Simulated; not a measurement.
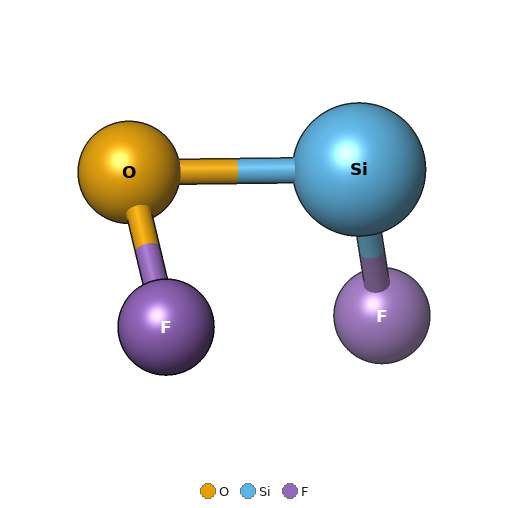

Rendered structure (ball-and-stick style).

The geometry was computed by an optimisation with PBE0-D4/def2-TZVP. No frequency run is at hand to confirm it as a minimum.

Describe the molecule.

The molecule is SiOF2. The point group is C1. Coordination: 1 O bent; 1 Si bent.

More results for the same structure follow; atom numbers are the same in all pictures, views and colours differ.

## Charges

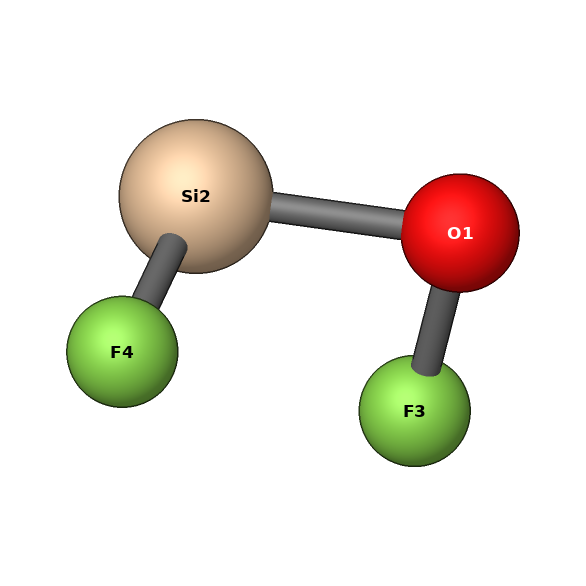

The questions are on Mulliken charges. No frequency run is at hand to confirm it as a minimum. Method: RKS PBE0-D4/def2-TZVP.

Give the Mulliken charges atom by atom.

```csv
atom,value (e)
O1,−0.16
Si2,0.51
F3,−0.08
F4,−0.27
```

## Dipole moment

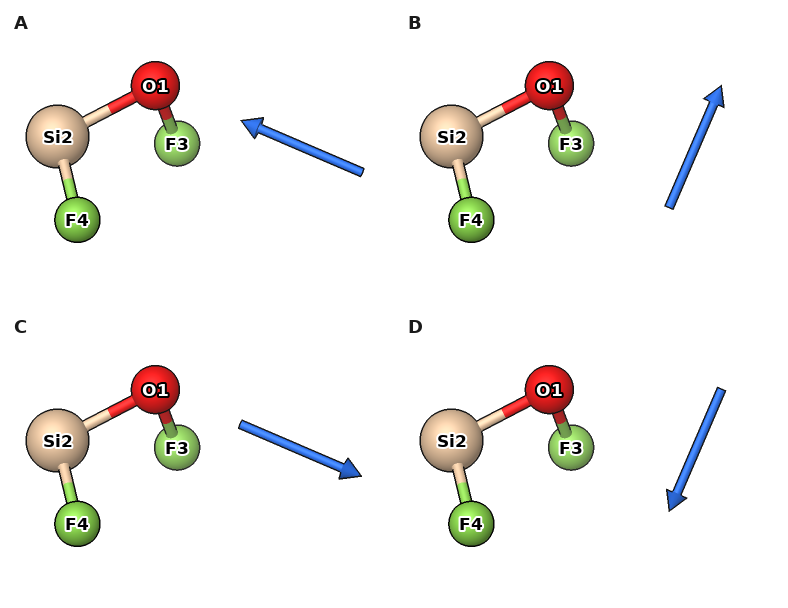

The same molecule four times, each with an arrow. No frequency run is at hand to confirm it as a minimum. Method: RKS PBE0-D4/def2-TZVP.

> Which arrow points along the dipole moment, from the negative to the positive end?

A. The dipole moment is 1.24 D; it points from the side of F3 to the side of Si2 (the outermost atoms at the two ends).

## Electronic properties

No frequency run is at hand to confirm it as a minimum. Level of theory: RKS PBE0-D4/def2-TZVPP.

> Give the HOMO energy (Kohn–Sham orbital) at this level.

−8.21 eV.

> Estimate the HOMO–LUMO gap.

5.25 eV.

Mulliken values depend strongly on the basis set and can even reverse the polarity of a bond.

Wall time of the runs with 4 atoms in the input: PBE0-D4/def2-TZVPP, 1.4 s; PBE0-D4/def2-TZVP, 14 s. They ran on 2 threads of Arm Neoverse V1. Launch command: `dft run in.yaml --threads 2 --pin off --events-out ev --progress --plain --max-ram 4352MiB`. The times give a sense of scale, and aren't a controlled comparison. The hosts were shared with other jobs. The program was a development build.
